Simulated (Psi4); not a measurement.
## BH3O2: property calculation

The run: property calculation of BH3O2. Method and program: SCAN/cc-pVTZ, RKS (Psi4 1.11).

The geometry comes from this level: PBE0-D4/def2-TZVP.

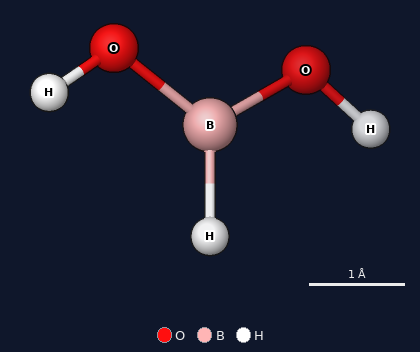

**Figure 1.** The structure (ball-and-stick view, seen at a tilt). Bond lengths as drawn: B–H 1.20 Å, B–O 1.36 Å and H–O 0.96 Å.

Key numbers:

| quantity | value |
| --- | --- |
| outcome | converged |
| total energy | −177.207330 hartree |
| basis functions | 132 |
| HOMO | −7.83 eV |
| LUMO | 0.40 eV |
| dipole moment | 2.08 D |
| hardware | 1 thread of Intel Xeon @ 2.50GHz (Skylake/Cascade Lake), 16 GiB of memory available, shared host |
| wall time | 53 s |
| peak memory | 1.2 GiB |

Input file (calc.py):
```python
import psi4

psi4.set_memory(1600000000)
psi4.set_num_threads(1)
psi4.core.set_output_file('psi4.out', False)

m = psi4.geometry("""
0 1
O     -1.176200    -0.524500    -0.251800
B      0.049500     0.028100    -0.072900
O      0.580600    -0.053800     1.172500
H     -1.494700    -0.433500    -1.150600
H      0.637800     0.565600    -0.976100
H      1.445200     0.354100     1.232800
symmetry c1
""")

psi4.set_options(dict(reference='rks', puream=True, scf_type='df', dft_radial_points=99, dft_spherical_points=590, df_basis_scf='def2-universal-jkfit'))

energy_value, wavefunction = psi4.energy("scan/cc-pVTZ", return_wfn=True)
psi4.oeprop(wavefunction, "DIPOLE", "QUADRUPOLE", "MULLIKEN_CHARGES", "LOWDIN_CHARGES", title="SCAN")
print('E =', round(energy_value, 9))
```

Command:
```bash
python calc.py
```

Log:
```
=> Loading Basis Set <=

    Name: CC-PVTZ
    Role: ORBITAL
    Keyword: BASIS

         ---------------------------------------------------------
                                   SCF
                              RKS Reference
                        1 Threads,   1525 MiB Core
         ---------------------------------------------------------

  ==> Geometry <==

    Molecular point group: c1
    Full point group: C1

    Geometry (in Angstrom), charge = 0, multiplicity = 1:

       Center              X                  Y                   Z               Mass
    ------------   -----------------  -----------------  -----------------  -----------------
         O           -0.993926393156    -0.340883878075    -0.534770583790    15.994914619570
         B            0.231773606844     0.211716121925    -0.355870583790    11.009305360000
         O            0.762873606844     0.129816121925     0.889529416210    15.994914619570
         H           -1.312426393156    -0.249883878075    -1.433570583790     1.007825032230
         H            0.820073606844     0.749216121925    -1.259070583790     1.007825032230
         H            1.627473606844     0.537716121925     0.949829416210     1.007825032230

  Running in c1 symmetry.

  Rotational constants: A =      2.30304  B =      0.33575  C =      0.29303 [cm^-1]
  Rotational constants: A =  69043.34606  B =  10065.47797  C =   8784.78839 [MHz]
  Nuclear repulsion =   66.705244531398947

  Charge       = 0
  Multiplicity = 1
  Electrons    = 24
  Nalpha       = 12
  Nbeta        = 12

  ==> Algorithm <==

  SCF Algorithm Type is DF.
  DIIS enabled.
  MOM disabled.
  Fractional occupation disabled.
  Guess Type is SAD.
  Energy threshold   = 1.00e-06
  Density threshold  = 1.00e-06
  Integral threshold = 1.00e-12

  ==> Primary Basis <==

  Basis Set: CC-PVTZ
    Blend: CC-PVTZ
    Number of shells: 48
    Number of basis functions: 132
    Number of Cartesian functions: 150
    Spherical Harmonics?: true
    Max angular momentum: 3

  ==> DFT Potential <==

   => LibXC <=

    Version 7.1.2

   => Composite Functional: SCAN <=

    Deriv               =              1
    GGA                 =           TRUE
    Meta                =           TRUE

    Exchange Hybrid     =          FALSE
    MP2 Hybrid          =          FALSE

   => Exchange Functionals <=

    1.0000   XC_MGGA_X_SCAN

   => Correlation Functionals <=

    1.0000   XC_MGGA_C_SCAN

   => LibXC Density Thresholds  <==

    XC_MGGA_C_SCAN:  1.00E-15
    XC_MGGA_X_SCAN:  1.00E-15

   => Molecular Quadrature <=

    Radial Scheme          =       TREUTLER
    Pruning Scheme         =           NONE
    Nuclear Scheme         =       TREUTLER

    Blocking Scheme        =         OCTREE
    BS radius alpha        =              1
    Pruning alpha          =              1
    Radial Points          =             99
    Spherical Points       =            590
    Total Points           =         336488
    Total Blocks           =           2461
    Max Points             =            256
    Max Functions          =            132
    Weights Tolerance      =       1.00E-15

   => Loading Basis Set <=

    Name: DEF2-UNIVERSAL-JKFIT
    Role: JKFIT
    Keyword: DF_BASIS_SCF

  ==> Integral Setup <==

  DFHelper Memory: AOs need 0.041 GiB; user supplied 0.041 GiB.
  SCF_SUBTYPE=INCORE selected. In-core MEM_DF algorithm will be used.
  Using in-core AOs.

  ==> MemDFJK: Density-Fitted J/K Matrices <==

    J tasked:                   Yes
    K tasked:                    No
    wK tasked:                   No
    Memory [MiB]:                41
    Algorithm:                 Core
    Schwarz Cutoff:           1E-12
    Mask sparsity (%):       0.4362
    Fitting Condition:        1E-10

   => Auxiliary Basis Set <=

  Basis Set: DEF2-UNIVERSAL-JKFIT
    Blend: DEF2-UNIVERSAL-JKFIT
    Number of shells: 93
    Number of basis functions: 283
    Number of Cartesian functions: 335
    Spherical Harmonics?: true
    Max angular momentum: 4

  Cached 33.4% of DFT collocation blocks in 0.885 [GiB].

  Minimum eigenvalue in the overlap matrix is 1.0519332572E-03.
  Reciprocal condition number of the overlap matrix is 1.7980072599E-04.
    Using symmetric orthogonalization.

  ==> Pre-Iterations <==

  SCF Guess: Superposition of Atomic Densities via on-the-fly atomic UHF (no occupation information).

   -------------------------
    Irrep   Nso     Nmo
   -------------------------
     A        132     132
   -------------------------
    Total     132     132
   -------------------------

  ==> Iterations <==

                           Total Energy        Delta E     RMS |[F,P]|

   @DF-RKS iter SAD:  -176.57100763921960   -1.76571e+02   0.00000e+00
   @DF-RKS iter   1:  -176.88181033101785   -3.10803e-01   7.29324e-03 DIIS/ADIIS
   @DF-RKS iter   2:  -176.24395472115432    6.37856e-01   1.20694e-02 DIIS/ADIIS
   @DF-RKS iter   3:  -177.19928563604080   -9.55331e-01   9.54822e-04 DIIS/ADIIS
   @DF-RKS iter   4:  -177.20637645447601   -7.09082e-03   3.53033e-04 DIIS/ADIIS
   @DF-RKS iter   5:  -177.20728811710848   -9.11663e-04   7.43115e-05 DIIS
   @DF-RKS iter   6:  -177.20732808984263   -3.99727e-05   1.80693e-05 DIIS
   @DF-RKS iter   7:  -177.20732989946745   -1.80962e-06   1.43314e-06 DIIS
   @DF-RKS iter   8:  -177.20732991514529   -1.56778e-08   3.28639e-07 DIIS
  Energy and wave function converged.

  ==> Post-Iterations <==

   Electrons on quadrature grid:
      Ntotal   =   24.0000004111 ; deviation = 4.111e-07

    Orbital Energies [Eh]
    ---------------------

    Doubly Occupied:

       1A    -18.960692     2A    -18.960665     3A     -6.658549
       4A     -1.005801     5A     -0.980578     6A     -0.554556
       7A     -0.461129     8A     -0.433098     9A     -0.357928
      10A     -0.355979    11A     -0.292765    12A     -0.287882

    Virtual:

      13A      0.014782    14A      0.044345    15A      0.060336
      16A      0.120877    17A      0.196521    18A      0.203589
      19A      0.205049    20A      0.220619    21A      0.364226
      22A      0.378138    23A      0.387308    24A      0.387383
      25A      0.422426    26A      0.484406    27A      0.512272
      28A      0.538257    29A      0.621039    30A      0.643503
      31A      0.674081    32A      0.678523    33A      0.689468
      34A      0.793076    35A      0.805402    36A      0.813399
      37A      0.854326    38A      0.908470    39A      0.933391
      40A      1.092341    41A      1.136087    42A      1.141454
      43A      1.177177    44A      1.297313    45A      1.299779
      46A      1.343620    47A      1.367360    48A      1.385970
      49A      1.524093    50A      1.571314    51A      1.625310
      52A      1.631449    53A      1.640864    54A      1.735410
      55A      1.772521    56A      1.849046    57A      1.869083
      58A      1.934166    59A      1.973840    60A      2.036753
      61A      2.078860    62A      2.105685    63A      2.171645
      64A      2.313477    65A      2.330044    66A      2.425382
      67A      2.494107    68A      2.528416    69A      2.534980
      70A      2.542769    71A      2.611134    72A      2.782213
      73A      2.966676    74A      3.000802    75A      3.256345
      76A      3.377613    77A      3.380318    78A      3.394163
      79A      3.450678    80A      3.537137    81A      3.652099
      82A      3.745569    83A      3.802734    84A      3.874287
      85A      3.882459    86A      3.906703    87A      3.949379
      88A      3.975408    89A      3.995033    90A      4.074114
      91A      4.225950    92A      4.243874    93A      4.329058
      94A      4.341748    95A      4.396353    96A      4.464621
      97A      4.531841    98A      4.559907    99A      4.626302
     100A      4.793971   101A      4.855343   102A      5.019949
     103A      5.172832   104A      5.196445   105A      5.382481
     106A      5.451901   107A      5.618956   108A      5.713712
     109A      5.732426   110A      5.787193   111A      5.883866
     112A      5.886975   113A      6.129263   114A      6.508714
     115A      6.607311   116A      6.654298   117A      6.756155
     118A      6.766282   119A      6.811927   120A      6.845227
     121A      6.889798   122A      6.893291   123A      6.949515
     124A      6.974553   125A      7.027953   126A      7.253094
     127A      7.268440   128A      7.570957   129A      7.609571
     130A      9.115073   131A     11.646967   132A     12.107397

    Final Occupation by Irrep:
              A
    DOCC [    12 ]
    NA   [    12 ]
    NB   [    12 ]

  @DF-RKS Final Energy:  -177.20732991514529

   => Energetics <=

    Nuclear Repulsion Energy =             66.7052445313989466
    One-Electron Energy =                -374.6669114716275999
    Two-Electron Energy =                 153.1367568382207764
    DFT Exchange-Correlation Energy =     -22.3824198131374175
    Empirical Dispersion Energy =           0.0000000000000000
    VV10 Nonlocal Energy =                  0.0000000000000000
    Total Energy =                       -177.2073299151452943

Computation Completed

Properties will be evaluated at   0.000000,   0.000000,   0.000000 [a0]

Properties computed using the SCF density matrix

 Multipole Moments:

 ------------------------------------------------------------------------------------
     Multipole            Electronic (a.u.)      Nuclear  (a.u.)        Total (a.u.)
 ------------------------------------------------------------------------------------

 L = 1.  Multiply by 2.5417464519 to convert [e a0] to [Debye]
 Dipole X            :         -0.4430168            0.8419988            0.3989819
 Dipole Y            :         -0.4047655            0.7692828            0.3645173
 Dipole Z            :          0.6799470           -1.2927503           -0.6128033
 Magnitude           :                                                    0.8170602

 ------------------------------------------------------------------------------------

	total time  =         51 seconds =       0.85 minutes

Properties will be evaluated at   0.000000,   0.000000,   0.000000 [a0]

Properties computed using the SCAN density matrix

 Multipole Moments:

 ------------------------------------------------------------------------------------
     Multipole            Electronic (a.u.)      Nuclear  (a.u.)        Total (a.u.)
 ------------------------------------------------------------------------------------

 L = 1.  Multiply by 2.5417464519 to convert [e a0] to [Debye]
 Dipole X            :         -0.4430168            0.8419988            0.3989819
 Dipole Y            :         -0.4047655            0.7692828            0.3645173
 Dipole Z            :          0.6799470           -1.2927503           -0.6128033
 Magnitude           :                                                    0.8170602

 L = 2.  Multiply by 1.3450342976 to convert [e a0^2] to [Debye ang]
 Quadrupole XX       :        -74.5396940           63.8191268          -10.7205672
 Quadrupole XY       :        -19.3506685           19.8751563            0.5244878
 Quadrupole XZ       :        -38.8178416           41.6504342            2.8325927
 Quadrupole YY       :        -21.2685803            7.8615432          -13.4070371
 Quadrupole YZ       :         -5.8501575            6.8960495            1.0458920
 Quadrupole ZZ       :        -61.3818523           49.2582538          -12.1235985
 Traceless XX        :        -22.1429852           23.5061522            1.3631670
 Traceless YY        :         31.1281286          -32.4514314           -1.3233028
 Traceless ZZ        :         -8.9851434            8.9452792           -0.0398642

 ------------------------------------------------------------------------------------
  Mulliken Charges: (a.u.)
   Center  Symbol    Alpha    Beta     Spin     Total
       1     O     4.13221  4.13221  0.00000 -0.26442
       2     B     2.42165  2.42165  0.00000  0.15670
       3     O     4.13225  4.13225  0.00000 -0.26450
       4     H     0.38788  0.38788  0.00000  0.22424
       5     H     0.53813  0.53813  0.00000 -0.07626
       6     H     0.38788  0.38788  0.00000  0.22425

   Total alpha = 12.00000, Total beta = 12.00000, Total charge =  0.00000

  Lowdin Charges: (a.u.)
   Center  Symbol    Alpha    Beta     Spin     Total
       1     O     3.71487  3.71487  0.00000  0.57026
       2     B     2.88657  2.88657  0.00000 -0.77314
       3     O     3.71490  3.71490  0.00000  0.57019
       4     H     0.57174  0.57174  0.00000 -0.14348
       5     H     0.54017  0.54017  0.00000 -0.08035
       6     H     0.57174  0.57174  0.00000 -0.14349

  Total alpha = 12.00000, Total beta = 12.00000, Total charge = -0.00000
```

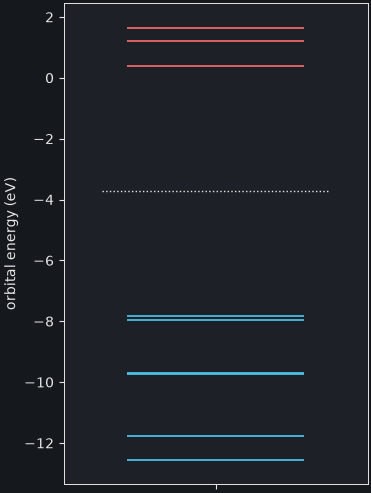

**Figure 2.** Orbital energies near the frontier; the dotted line parts filled from empty levels, and levels within 0.02 eV of each other stand side by side. Highest filled −7.83 eV, lowest empty 0.40 eV, 8.23 eV apart.
